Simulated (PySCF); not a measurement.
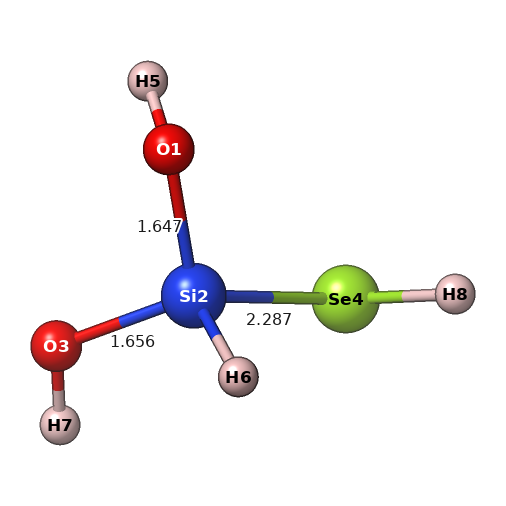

Bond lengths are marked in Å; every bond is drawn as one stick. The computed structure is the end point of a PBE0-D3(BJ)/def2-SVP optimisation. No frequency run is at hand to confirm it as a minimum.

Which of the marked bonds are single, double, triple or aromatic?

O1–Si2 single; Si2–O3 single; Si2–Se4 single.

Write the SMILES.

O[SiH](O)[SeH]

Time and hardware: the PBE0-D3(BJ)/def2-SVP geometry optimisation behind this (8 atoms in its input) took 29 s (wall time) on one thread (processor not recorded).
